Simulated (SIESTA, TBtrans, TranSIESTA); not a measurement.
# Green-function transport: 13 atomic layers of ZnSe(001), Se-terminated, between Fe(100) leads, part 2 of 3

How much does the conductance of 13 atomic layers of ZnSe(001), Se-terminated, between Fe(100) leads change when one lead's moments are turned? The current runs along the third cell vector; the first and last atoms are layers of the leads.

SIESTA 5.4.2, TranSIESTA 5.4.2 and TBtrans 5.4.2; LDA, numerical atomic orbitals (SZP), PseudoDojo norm-conserving files converted to PSML; Green functions with half-infinite leads (the session's first sound run).

So far. Step 2 (The electrode): SIESTA lists orbital radii in bohr. The longest on the lead's atoms, 6.52 bohr, is 3.45 Å, so two such orbitals overlap up to 6.90 Å; the nearest atoms of layers two apart are 10.11 Å apart. The projectors of the pseudopotentials let the Hamiltonian reach a little farther than the overlap.

### 3. The junction at zero bias, case parallel

This step: LDA, numerical atomic orbitals (SZP), PseudoDojo norm-conserving files converted to PSML; open system by non-equilibrium Green functions (TranSIESTA 5.4.2).

The scattering region is made self-consistent with the leads attached; the density comes from a contour in the complex plane, and the charge is free to flow in or out.

DEV.fdf

```
SystemLabel DEV
NumberOfAtoms 47
NumberOfSpecies 3
%block ChemicalSpeciesLabel
  1 26 Fe
  2 34 Se
  3 30 Zn
%endblock ChemicalSpeciesLabel
LatticeConstant 1.0 Ang
%block LatticeVectors
  4.002224 0.000000 0.000000
  0.000000 4.002224 0.000000
  0.000000 0.000000 43.395970
%endblock LatticeVectors
AtomicCoordinatesFormat Ang
%block AtomicCoordinatesAndAtomicSpecies
  0.000000 0.000000 0.707500 1
  2.001112 2.001112 0.707500 1
  2.001112 0.000000 2.122500 1
  0.000000 2.001112 2.122500 1
  0.000000 0.000000 3.537500 1
  2.001112 2.001112 3.537500 1
  2.001112 0.000000 4.952500 1
  0.000000 2.001112 4.952500 1
  0.000000 0.000000 6.367500 1
  2.001112 2.001112 6.367500 1
  2.001112 0.000000 7.782500 1
  0.000000 2.001112 7.782500 1
  0.000000 0.000000 9.197500 1
  2.001112 2.001112 9.197500 1
  2.001112 0.000000 10.612500 1
  0.000000 2.001112 10.612500 1
  0.000000 0.000000 12.272485 2
  2.001112 0.000000 13.725485 3
  2.001112 2.001112 15.178485 2
  0.000000 2.001112 16.631485 3
  0.000000 0.000000 18.084485 2
  2.001112 0.000000 19.537485 3
  2.001112 2.001112 20.990485 2
  0.000000 2.001112 22.443485 3
  0.000000 0.000000 23.896485 2
  2.001112 0.000000 25.349485 3
  2.001112 2.001112 26.802485 2
  0.000000 2.001112 28.255485 3
  0.000000 0.000000 29.708485 2
  2.001112 0.000000 31.368470 1
  0.000000 2.001112 31.368470 1
  0.000000 0.000000 32.783470 1
  2.001112 2.001112 32.783470 1
  2.001112 0.000000 34.198470 1
  0.000000 2.001112 34.198470 1
  0.000000 0.000000 35.613470 1
  2.001112 2.001112 35.613470 1
  2.001112 0.000000 37.028470 1
  0.000000 2.001112 37.028470 1
  0.000000 0.000000 38.443470 1
  2.001112 2.001112 38.443470 1
  2.001112 0.000000 39.858470 1
  0.000000 2.001112 39.858470 1
  0.000000 0.000000 41.273470 1
  2.001112 2.001112 41.273470 1
  2.001112 0.000000 42.688470 1
  0.000000 2.001112 42.688470 1
%endblock AtomicCoordinatesAndAtomicSpecies
%block DM.InitSpin
  1 2.50
  2 2.50
  3 2.50
  4 2.50
  5 2.50
  6 2.50
  7 2.50
  8 2.50
  9 2.50
  10 2.50
  11 2.50
  12 2.50
  13 2.50
  14 2.50
  15 2.50
  16 2.50
  30 2.50
  31 2.50
  32 2.50
  33 2.50
  34 2.50
  35 2.50
  36 2.50
  37 2.50
  38 2.50
  39 2.50
  40 2.50
  41 2.50
  42 2.50
  43 2.50
  44 2.50
  45 2.50
  46 2.50
  47 2.50
%endblock DM.InitSpin
XC.Functional LDA
XC.Authors PW92
PAO.BasisSize SZP
PAO.EnergyShift 0.01 Ry
PAO.SplitNorm 0.15
Mesh.Cutoff 300 Ry
ElectronicTemperature 300 K
Spin polarized
MaxSCFIterations 200
SCF.MustConverge true
SCF.DM.Tolerance 0.002
SCF.H.Tolerance 0.03 eV
TS.SCF.DM.Tolerance 0.0001
TS.SCF.H.Tolerance 2.205e-04 Ry
SCF.Mixer.Method Pulay
SCF.Mixer.Weight 0.05
SCF.Mixer.History 10
WriteMullikenPop 1
%block kgrid.MonkhorstPack
  6 0 0 0.0
  0 6 0 0.0
  0 0 2 0.0
%endblock kgrid.MonkhorstPack
%block TS.Elecs
  Left
  Right
%endblock TS.Elecs
%block TS.Elec.Left
  HS ELEC.TSHS
  DM-init bulk
  chemical-potential Left
  semi-inf-direction -A3
  electrode-position 1
  bulk true
  Eta 0.0001 eV
  Out-of-core true
  tbt.Out-of-core false
%endblock TS.Elec.Left
%block TS.Elec.Right
  HS ELEC.TSHS
  DM-init bulk
  chemical-potential Right
  semi-inf-direction +A3
  electrode-position end -1
  bulk true
  Eta 0.0001 eV
  Out-of-core true
  tbt.Out-of-core false
%endblock TS.Elec.Right
%block TS.ChemPots
  Left
  Right
%endblock TS.ChemPots
%block TS.ChemPot.Left
  mu V/2
  contour.eq
    begin
      C-Left
      T-Left
    end
%endblock TS.ChemPot.Left
%block TS.Contour.C-Left
  part circle
  from -150.0 eV + V/2 to -10 kT + V/2
  points 40
  method g-legendre
%endblock TS.Contour.C-Left
%block TS.Contour.T-Left
  part tail
  from prev to inf
  points 10
  method g-fermi
%endblock TS.Contour.T-Left
%block TS.ChemPot.Right
  mu -V/2
  contour.eq
    begin
      C-Right
      T-Right
    end
%endblock TS.ChemPot.Right
%block TS.Contour.C-Right
  part circle
  from -150.0 eV - V/2 to -10 kT - V/2
  points 40
  method g-legendre
%endblock TS.Contour.C-Right
%block TS.Contour.T-Right
  part tail
  from prev to inf
  points 10
  method g-fermi
%endblock TS.Contour.T-Right
TS.Elecs.Neglect.Principal true
TS.Contours.Eq.Pole 2.5 eV
%block TS.Contours.nEq
  neq
%endblock TS.Contours.nEq
%block TS.Contour.nEq.neq
  part line
  from -|V|/2 - 5 kT to |V|/2 + 5 kT
  delta 0.02 eV
  method mid-rule
%endblock TS.Contour.nEq.neq
Diag.ParallelOverK true
SaveElectrostaticPotential true
DM.UseSaveDM true
SolutionMethod transiesta
TS.Voltage 0 eV
TS.SCF.dQ.Converge false
TS.Contours.nEq.Eta 0.005 eV
```

Started as:

```console
> OMP_NUM_THREADS=1 mpirun -n 4 siesta DEV.fdf > parallel.scf0.out
```

What it wrote:

```text
[set-up: chosen lines alone; mixer, timer, moment and ruler lines and repeats of a warning are left out throughout]
                           *  WELCOME TO SIESTA  *
reinit: Reading from file DEV.fdf
reinit: System Label: DEV
Semicore shell(s) with  8 electrons included in the valence for Fe
Semicore shell(s) with 10 electrons included in the valence for Se
Semicore shell(s) with  8 electrons included in the valence for Zn
# WARNING: This information might be incomplete!
siesta: System type = bulk
initatomlists: Number of atoms, orbitals, and projectors:     47   618   846
redata: Spin configuration                          = collinear
redata: Mesh Cutoff                                 =   300.0000 Ry
redata: Max. number of SCF Iter                     =      200
Total number of electrons:   776.000000
siesta: k-grid: Number of k-points = 46
Electrode: Left has very few k-points in the semi-infinite direction, at least 20 is recommended.
ts: Voltage                                         =    0.0000 Volts
ts: Electronic temperature                          =  300.000000 K
ts: Solution method                                 =    BTD
ts:           >> Electrodes <<
ts: >> Left
ts:   Semi-infinite direction for electrode         = negative wrt. E3
ts:   Chemical shift                                =    0.000000 eV
ts:   Electronic temperature                        =  300.000000 K
ts:   Bulk H, S in electrode region                 =    T
ts: >> Right
ts:   Semi-infinite direction for electrode         = positive wrt. E3
ts:   Chemical shift                                =    0.000000 eV
ts:   Electronic temperature                        =  300.000000 K
ts:   Bulk H, S in electrode region                 =    T
ts:            >> Residual contour <<
ts:    Number of poles                              =   16
ts:          >> Equilibrium contour <<
 Left principal cell is perfect!
 Right principal cell is perfect!
Attempting to read DM, EDM from TSDE file... Failed...
Attempting to read DM from file... Failed...
transiesta: Initialization run using siesta
InitMesh: MESH = 48 x 48 x 480 = 1105920
InitMesh: Mesh cutoff (required, used) =   300.000   338.132 Ry
[...]
iscf     Eharris(eV)        E_KS(eV)     FreeEng(eV)     dDmax    Ef(eV) dHmax(eV)
   scf:    1  -114669.326795  -153582.358820  -153582.516515  0.974753 -1.367572**********
   scf:    2  1993112.912157   482600.215101   482600.183568  6.248147-25.623792**********
   scf:    3  -231555.764776   -70822.622525   -70822.742593  6.226506 -1.476118**********
   scf:    4  -182825.917947  -152135.060448  -152135.171571  2.675784 -3.961150**********
   scf:    5  -174183.944670  -165095.734912  -165095.892082  0.448400 -3.270246**********
   scf:    6  -158954.640389  -170501.349727  -170501.456770  0.336904 -1.900755611.838829
   scf:    7  -170233.828541  -170571.505398  -170571.612213  0.163224 -1.924064555.204228
   scf:    8  -169444.505039  -172448.627997  -172448.706798  0.432731 -3.344503247.410537
   scf:    9  -171381.885254  -172663.448913  -172663.521944  0.385955 -2.709296196.780196
   scf:   10  -172048.610859  -172385.624587  -172385.703200  0.085187 -2.659500275.191155
   scf:   11  -171355.224766  -172109.647573  -172109.755963  0.259286 -3.380201432.615478
   scf:   12  -170775.818983  -171558.973027  -171559.058236  0.197678 -3.986690492.110229
[... 37 further cycles ...]
ts-scf:   13  -205908.602299  -205908.570415  -205908.570415  0.000395 -4.598475  0.026301
ts-q:         D        E1        C1        E2        C2         dQ    Qup-Qdn
ts-q:   391.057   191.067     0.952   191.067     0.925  0.153E-03  0.743E+02
ts-scf:   14  -205908.562205  -205908.566195  -205908.566195  0.000151 -4.598475  0.022351
ts-q:   391.058   191.067     0.951   191.067     0.924 -0.227E-03  0.743E+02
ts-scf:   15  -205908.511074  -205908.538905  -205908.538905  0.000262 -4.598475  0.028566
ts-q:   391.058   191.067     0.951   191.067     0.924 -0.552E-04  0.743E+02
ts-scf:   16  -205908.533048  -205908.535854  -205908.535854  0.000072 -4.598475  0.022558
ts-q:   391.059   191.067     0.951   191.067     0.924  0.272E-04  0.743E+02
ts-scf:   17  -205908.507986  -205908.521859  -205908.521859  0.000248 -4.598475  0.017244
ts-q:   391.059   191.067     0.951   191.067     0.924  0.341E-03  0.743E+02
ts-scf:   18  -205908.510114  -205908.515762  -205908.515762  0.000163 -4.598475  0.009799
ts-q:   391.060   191.067     0.951   191.067     0.924  0.588E-03  0.743E+02
ts-scf:   19  -205908.515975  -205908.515693  -205908.515693  0.000104 -4.598475  0.005782
ts-q:   391.060   191.067     0.950   191.067     0.924  0.733E-03  0.743E+02
ts-scf:   20  -205908.520680  -205908.518083  -205908.518083  0.000147 -4.598475  0.004643
ts-q:   391.061   191.067     0.950   191.067     0.924  0.797E-03  0.744E+02
ts-scf:   21  -205908.543206  -205908.530591  -205908.530591  0.000535 -4.598475  0.008651
[... cut ...]
[...]
transiesta: Charge distribution, target =    776.00000
Total charge                  [Q]  :    425.18490    350.81594    776.00084
Device                        [D]  :    207.40989    183.65121
Left                          [E1] :   108.18047     82.88613
Left                 / device [C1] :     0.49963      0.44993
Right                         [E2] :   108.18047     82.88613
Right                / device [C2] :     0.45532      0.46827
Other                         [O]  :      0.45914      0.47427
Excess charge                [dQ]  :  8.40179E-04
[...]
siesta: Final energy (eV):
siesta:  Band Struct. =  -29443.231629
siesta:       Kinetic =   83664.939620
siesta:       Hartree =  299571.406105
siesta:         Edftu =       0.000000
siesta:       Eso     =       0.000000
siesta:    Ext. field =       0.000000
siesta:         Exch. =  -22616.298084
siesta:         Corr. =   -1856.958271
siesta:     Bulk bias =       0.000000
siesta:   Exch.-corr. =  -24473.256356
siesta:  Ion-electron = -688442.972853
siesta:       Ion-ion =  156690.585031
siesta:       Ekinion =       0.000000
siesta: D3 dispersion =       0.000000
siesta:         Total = -172989.298453
ts:         E-dN  =       0.000000
ts:     Band Stru =  -15535.135218
ts:       Kinetic =   45866.471643
ts:      Ion-elec = -683563.740983
ts:         Total = -205908.534560
siesta:         Fermi =      -4.598475
[...]
WARNING: BASIS_ENTHALPY and BASIS_HARRIS_ENTHALPY files are deprecated. They will be removed in future releases.
[...]
Job completed
Job completed
```

Wall time 26 min (4 MPI ranks of Arm Neoverse V1, shared host); peak memory 1.5 GiB.

This step gave:

```yaml
orbitals: 618
excess_charge_of_the_open_region: 8.40e-4 e
```

Mulliken moment by element, in μB:

```tsv
element	atoms	mean	spread (r.m.s.)	least	largest
Fe	34	2.18	0.19	2.09	2.71
Se	7	0.01	0.01	0.00	0.03
Zn	6	0.01	0.01	0.00	0.02
```

The atoms farthest from the mean of their element:

```tsv
atom	x, y, z (Å)	Mulliken moment (μB)
Fe15	2.00, 0.00, 10.61	2.71
Fe31	0.00, 2.00, 31.37	2.71
Fe16	0.00, 2.00, 10.61	2.67
Fe30	2.00, 0.00, 31.37	2.67
Fe35	0.00, 2.00, 34.20	2.09
Fe34	2.00, 0.00, 34.20	2.10
Fe32	0.00, 0.00, 32.78	2.10
Fe14	2.00, 2.00, 9.20	2.27
```

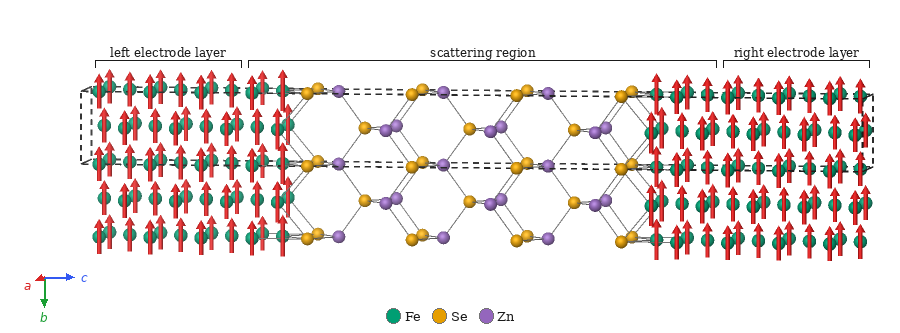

Mulliken moment as arrows, the longest 2.71 μB. Up and down stand for the sign. Arrows give size and sign along the axis of quantisation, drawn up and down the page. 1×2×1 cells are drawn. Some periodic images of atoms are drawn too.

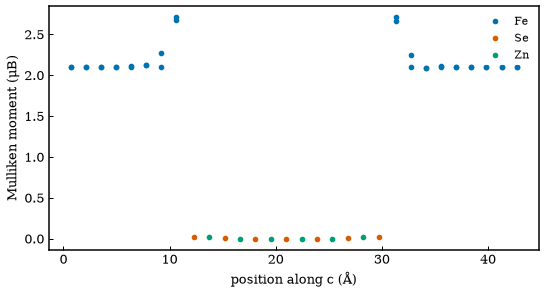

Mulliken moment along the cell.

The open region is not held to a fixed charge; it ends 8.4e-4 electron over neutrality, which is small.

### 4. T(E) at 0 V, case parallel

This step: LDA, numerical atomic orbitals (SZP), PseudoDojo norm-conserving files converted to PSML; open system by non-equilibrium Green functions (TBtrans 5.4.2).

With the Hamiltonian fixed, the transmission follows on an energy grid along the real axis; no further self-consistency is needed.

TBT.fdf

```
TS.Voltage 0 eV
%block TBT.k
  8 0 0 0.0
  0 8 0 0.0
  0 0 1 0.0
%endblock TBT.k
%block TBT.Contour.line
  from -1.02 eV to 1.02 eV
  delta 0.04 eV
  method mid-rule
%endblock TBT.Contour.line
TBT.T.Bulk true
TBT.DOS.Gf true
TBT.T.Eig 3
TBT.Elecs.Eta 0.0001 eV
%include DEV.fdf
```

Started as:

```console
> OMP_NUM_THREADS=1 mpirun -n 4 tbtrans TBT.fdf > parallel.tbt0.out
```

What it wrote:

```text
[set-up: chosen lines alone; mixer, timer, moment and ruler lines and repeats of a warning are left out throughout]
                           *  WELCOME TO TBtrans  *
reinit: Reading from file TBT.fdf
reinit: System Label: DEV
tbt: Number of transport k-points = 34
tbt: Electronic temperature (reference)             =  300.0000 K
tbt: No applied bias
tbt:           >> Electrodes <<
tbt: >> Left
tbt:   Chemical shift                               =    0.000000 eV
tbt:   Electronic temperature                       =  300.000000 K
tbt:   Electrode self-energy imaginary Eta          =  0.1000E-03 eV
tbt: >> Right
tbt:   Chemical shift                               =    0.000000 eV
tbt:   Electronic temperature                       =  300.000000 K
tbt:   Electrode self-energy imaginary Eta          =  0.1000E-03 eV
ts:              >> TBtrans contour <<
 Left principal cell is perfect!
 Right principal cell is perfect!
Region (23): [A]-device
  [ 13 -- 35 ]
  [ 1 -- 12 ]
  [ 13 -- 18 ]
  [ 36 -- 47 ]
  [ 29 -- 35 ]
Region (5): [TRI] device region
tbt: [memory] sum of electrode and sparse: 13.324 MB
tbt: Estimated file size of DEV.TBT_UP.nc: 4.136 MB
[...]
Currents (ensure entire Fermi function window):
Left -> Right, V [V] / I [A]:  0.00000     V /  0.00000     A
Left -> Right, V [V] / P [W]:  0.00000     V /  0.00000     W
[...]
tbt: Estimated file size of DEV.TBT_DN.nc: 4.136 MB
[...]
Currents (ensure entire Fermi function window):
Left -> Right, V [V] / I [A]:  0.00000     V /  0.00000     A
Left -> Right, V [V] / P [W]:  0.00000     V /  0.00000     W
```

It took 6.1 min on 4 MPI ranks; peak memory 0.27 GiB.

Numbers from this step:

* transmission of spin up: 1.87e-4
* transmission of spin down: 1.02e-5
* open channels, spin up: 4.058
* open channels, spin down: 1.343
* conductance: 1.12e-4 G₀
* conductance per area: 5.41e10 S/m²

Each spin. Table of transmission by energy, zero at the Fermi level:

```tsv
energy (eV)	up	down
-1.000	2.2e-4	3.0e-5
-0.880	2.8e-4	5.3e-5
-0.760	3.0e-4	2.6e-4
-0.640	1.8e-4	1.2e-4
-0.520	2.5e-4	2.2e-5
-0.400	1.6e-4	2.5e-5
-0.280	1.6e-4	5.7e-5
-0.160	1.8e-4	4.1e-6
-0.040	2.0e-4	2.1e-5
0.000	1.9e-4	1.0e-5
0.040	2.0e-4	3.3e-5
0.160	2.3e-4	3.5e-5
0.280	2.8e-4	9.6e-5
0.400	3.2e-4	1.2e-5
0.520	4.4e-4	2.9e-5
0.640	6.6e-4	1.7e-5
0.760	0.00110	2.4e-4
0.880	0.00200	6.9e-4
1.000	0.00391	0.00107
```

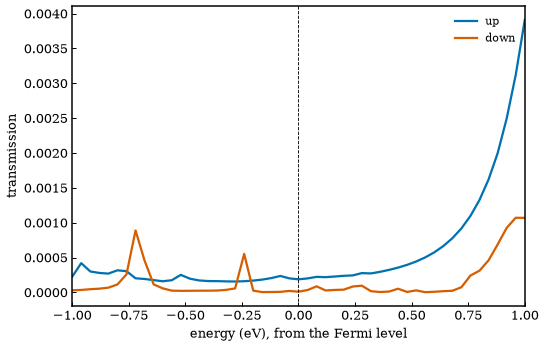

Transmission, plotted against energy.

At the mean Fermi level; k in fractions of b1, b2. Transmission by k, spin up:

```tsv
k1	k2	weight	t
-0.375	0	0.03125	0.001275
-0.25	0	0.03125	1.73e-4
-0.125	0	0.03125	2.96e-5
0	0	0.01562	0.001089
0.5	0	0.01562	0.00186
-0.375	0.125	0.03125	5.09e-5
-0.25	0.125	0.03125	1.33e-5
-0.125	0.125	0.03125	2.88e-5
0	0.125	0.03125	2.98e-5
0.125	0.125	0.03125	2.88e-5
0.25	0.125	0.03125	1.33e-5
0.375	0.125	0.03125	5.09e-5
0.5	0.125	0.03125	1.03e-4
-0.375	0.25	0.03125	7.79e-7
-0.25	0.25	0.03125	3.82e-7
-0.125	0.25	0.03125	1.34e-5
0	0.25	0.03125	1.73e-4
0.125	0.25	0.03125	1.34e-5
0.25	0.25	0.03125	3.82e-7
0.375	0.25	0.03125	7.79e-7
0.5	0.25	0.03125	9.10e-7
-0.375	0.375	0.03125	2.37e-6
-0.25	0.375	0.03125	7.83e-7
-0.125	0.375	0.03125	5.14e-5
0	0.375	0.03125	0.001264
0.125	0.375	0.03125	5.14e-5
0.25	0.375	0.03125	7.83e-7
0.375	0.375	0.03125	2.37e-6
0.5	0.375	0.03125	4.58e-6
-0.375	0.5	0.03125	4.63e-6
-0.25	0.5	0.03125	9.20e-7
-0.125	0.5	0.03125	1.04e-4
0	0.5	0.01562	0.001853
0.5	0.5	0.01562	2.20e-4
```

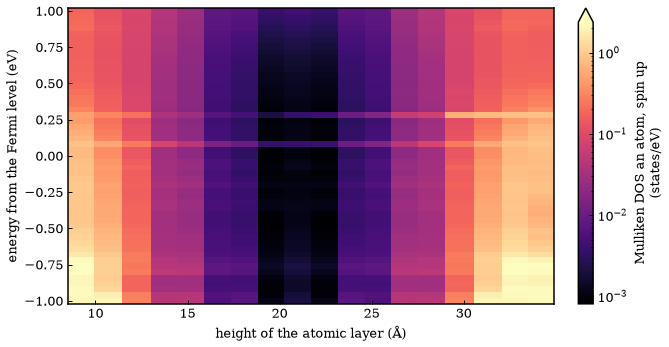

Mulliken DOS an atom, spin up over height of the atomic layer and energy from the Fermi level.

At the mean Fermi level; k in fractions of b1, b2. Transmission by k, spin down:

```tsv
k1	k2	weight	t
-0.375	0	0.03125	7.84e-5
-0.25	0	0.03125	1.13e-5
-0.125	0	0.03125	3.26e-7
0	0	0.01562	2.75e-7
0.5	0	0.01562	1.71e-11
-0.375	0.125	0.03125	1.84e-6
-0.25	0.125	0.03125	6.61e-7
-0.125	0.125	0.03125	1.19e-8
0	0.125	0.03125	3.26e-7
0.125	0.125	0.03125	1.19e-8
0.25	0.125	0.03125	6.61e-7
0.375	0.125	0.03125	1.84e-6
0.5	0.125	0.03125	1.83e-11
-0.375	0.25	0.03125	2.68e-5
-0.25	0.25	0.03125	1.17e-5
-0.125	0.25	0.03125	6.34e-7
0	0.25	0.03125	1.13e-5
0.125	0.25	0.03125	6.34e-7
0.25	0.25	0.03125	1.17e-5
0.375	0.25	0.03125	2.68e-5
0.5	0.25	0.03125	1.11e-11
-0.375	0.375	0.03125	2.02e-6
-0.25	0.375	0.03125	2.32e-5
-0.125	0.375	0.03125	1.10e-6
0	0.375	0.03125	7.86e-5
0.125	0.375	0.03125	1.10e-6
0.25	0.375	0.03125	2.32e-5
0.375	0.375	0.03125	2.02e-6
0.5	0.375	0.03125	2.37e-11
-0.375	0.5	0.03125	2.39e-11
-0.25	0.5	0.03125	1.24e-11
-0.125	0.5	0.03125	1.15e-11
0	0.5	0.01562	1.71e-11
0.5	0.5	0.01562	1.74e-5
```

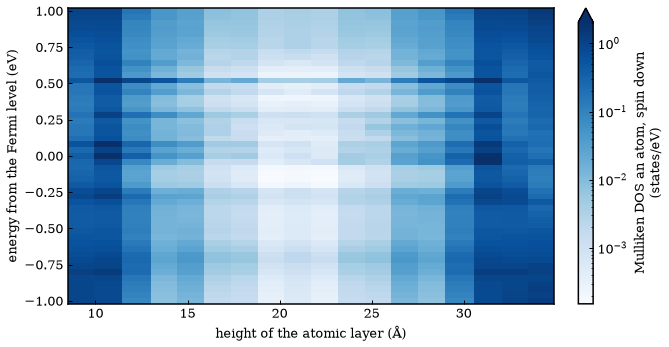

Mulliken DOS an atom, spin down over height of the atomic layer and energy from the Fermi level.

Each spin. Table of open channels of the lead by energy, zero at the Fermi level:

```tsv
energy (eV)	up	down
-1.000	5.33	5.04
-0.880	4.98	4.98
-0.760	5.88	4.23
-0.640	5.15	3.67
-0.520	4.96	2.53
-0.400	4.28	2.15
-0.280	4.21	1.84
-0.160	4.56	1.59
-0.040	4.18	1.34
0.000	4.06	1.34
0.040	4.30	1.34
0.160	3.81	1.56
0.280	2.95	2.06
0.400	2.51	2.31
0.520	2.17	2.43
0.640	2.17	2.85
0.760	2.23	3.87
0.880	2.23	4.43
1.000	2.36	5.37
```

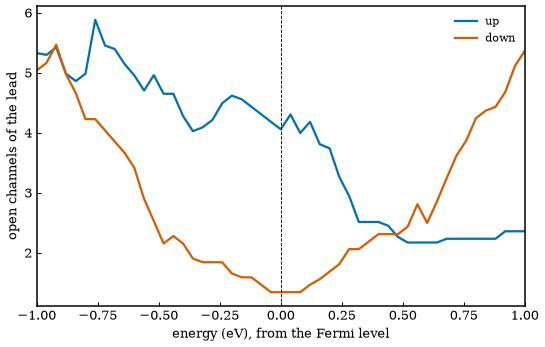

Open channels of the lead against energy.

Each spin; device region. The density of states by energy, zero at the Fermi level; read off at these points; values in states/eV:

```tsv
energy (eV)	up	down
-1.000	22.3	9.79
-0.880	16.9	9.48
-0.800	21.3	12.7
-0.760	20.8	10.4
-0.640	11.5	6.98
-0.520	9.25	5.25
-0.400	7.53	4.32
-0.280	7.56	9.14
-0.160	7.27	3.47
-0.040	6.78	8.18
0.000	6.41	11.5
0.040	6.42	5.99
0.080	8.19	9.91
0.160	5.35	3.26
0.280	7.48	6.01
0.400	2.42	3.02
0.520	1.87	15.7
0.640	1.78	5.06
0.760	1.76	5.73
0.880	2.03	8.40
1.000	1.91	11.7
```

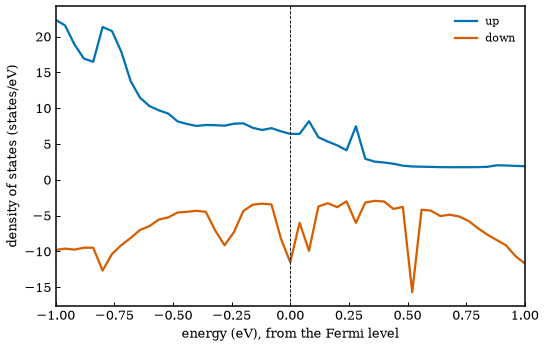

Density of states, plotted against energy. Down spins are drawn negative.

Table of eigenchannel transmission by energy, zero at the Fermi level:

```tsv
energy (eV)	channel 1 up	channel 2 up	channel 3 up	channel 1 down	channel 2 down
-1.000	1.9e-4	3.0e-5	6.9e-7	2.6e-5	3.2e-6
-0.800	2.9e-4	3.0e-5	1.9e-7	1.1e-4	1.6e-6
-0.600	1.4e-4	2.1e-5	5.9e-7	5.6e-5	2.0e-6
-0.400	1.5e-4	1.7e-5	2.8e-7	2.3e-5	1.6e-6
-0.200	1.5e-4	1.6e-5	1.6e-7	2.5e-5	4.3e-7
0.000	1.6e-4	2.4e-5	1.1e-7	1.0e-5	6.2e-8
0.200	2.0e-4	3.7e-5	3.4e-8	3.9e-5	1.4e-7
0.400	2.6e-4	6.1e-5	8.9e-8	1.1e-5	7.2e-7
0.600	4.6e-4	1.1e-4	5.9e-8	8.7e-6	7.9e-8
0.800	0.00108	2.4e-4	7.2e-8	3.1e-4	2.7e-6
1.000	0.00325	6.6e-4	2.0e-6	0.00106	9.9e-6
```

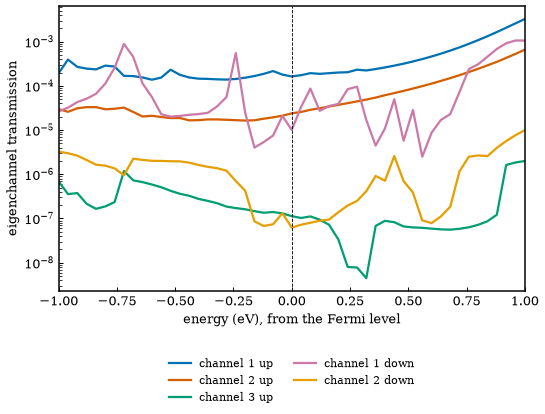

Eigenchannel transmission, plotted against energy.

The conductance is 1.1e-4 G0. That is a thermal mean; T at the Fermi level itself gives 9.9e-5 G0, and T(E) is not smooth near it. The largest eigenchannels at the Fermi level pass 1.6e-4, 2.4e-5 and 1.0e-5 (means over the transverse mesh). By hand: With G0 = 2e²/h = 77.48 µS, G = 1.1e-4 × 77.48 µS = 0.00867 µS, a resistance of 115 MΩ a cell. Per area that is a resistance of 18.5 Ω µm². The largest transmission for spin up lies at k = (0.50, 0.00), 0.0019. The largest transmission for spin down lies at k = (0.00, 0.38), 7.9e-5.

(Continued in part 3 of 3.)

[Logs are printed without paths, hosts, clocks, repeated set-up lines and the standing remarks that a program may print on its own settings, such as how far it seeks lower states.]

[Hosts, paths, dates, database ids (printed as entryN), source tags and the programs' standing remarks are cut or masked in the printed files.]

[The hand estimate by Mott's formula is printed only where it lies within 25 % of the full integral.]
